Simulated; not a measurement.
# TiSi: crystal structure

TiSi (space group Cmmm, No. 65); a = 5.841 Å, b = 7.214 Å and c = 2.682 Å. This is the relaxed structure, by PBEsol.

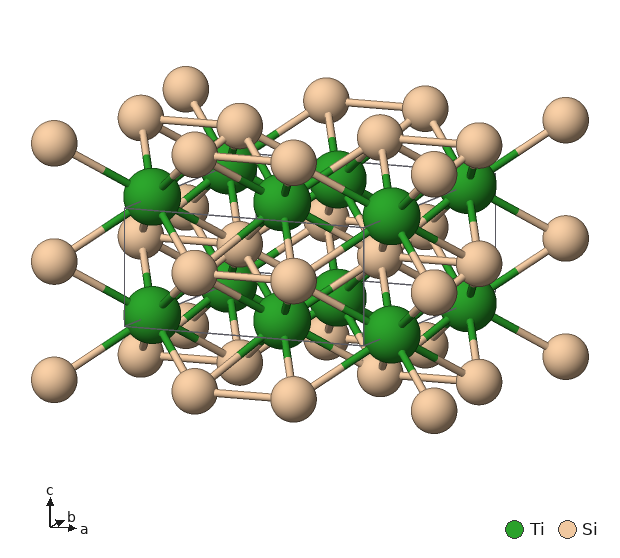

The frame is the conventional cell. Atoms beyond the cell are drawn where they complete the neighbours of those inside.

## Questions

1. How many Si atoms surround each Ti, and how far away?
2. And seen from Si: to which atoms is it bound?

## Answers

1. Eight Si, 2.66–2.76 Å away.
2. To one Si and eight Ti.

The structure was constructed for the calculation and doesn't come from an experiment.

The run (cell relaxation, PBEsol, TiSi, 4 atoms, k-mesh 12×8×8, cutoff 420 eV) took 33 s on 4 threads of Arm Neoverse V2, shared host.
